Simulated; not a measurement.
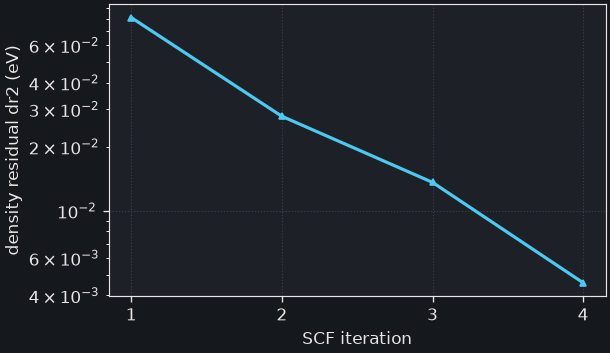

The plot shows the SCF iterations of a calculation: density residual dr2.

Ta (1 atom in the cell), run with an electronic-structure code.

```
crystal:
  lattice:
    - [0.0, 2.0971529807, 2.0971529807]
    - [2.0971529807, 0.0, 2.0971529807]
    - [2.0971529807, 2.0971529807, 0.0]
  atoms:
    - { symbol: Ta, position: [0.0, 0.0, 0.0] }
  symmetry: { detect: false }
kpoints:
  mp_grid: { grid: [14, 14, 14] }
scf:
  occupations: { method: fermi_dirac, width: 0.05 }
hamiltonian:
  xc: pbe
  pseudopotentials: { kind: all_electron, lapw: { basis_error: 0.001 } }
output:
  forces: true
  stress: true
  eigenvalues: true
```

Run as:
```bash
dft run input.yaml --threads 1 --pin off --max-ram 2048MiB --backend cpu --events-out ev --progress --plain --runs-dir out
```

Q: How did this run end?

A: It was still iterating, at step 4, when the time limit ended it. The residual is still falling at the last step (down to 5 × 10⁻³).

Q: Read the residual at the first and at the last step drawn.

A: It starts near 0.08 and ends near 5 × 10⁻³ eV.

Time and hardware: the run behind this was stopped at its time limit after 2.2 min of wall time on one thread of Intel Xeon Platinum 8259CL (Skylake/Cascade Lake), with a peak memory of 1.4 GiB. The host was shared, so the time is rough. The program was a development build.
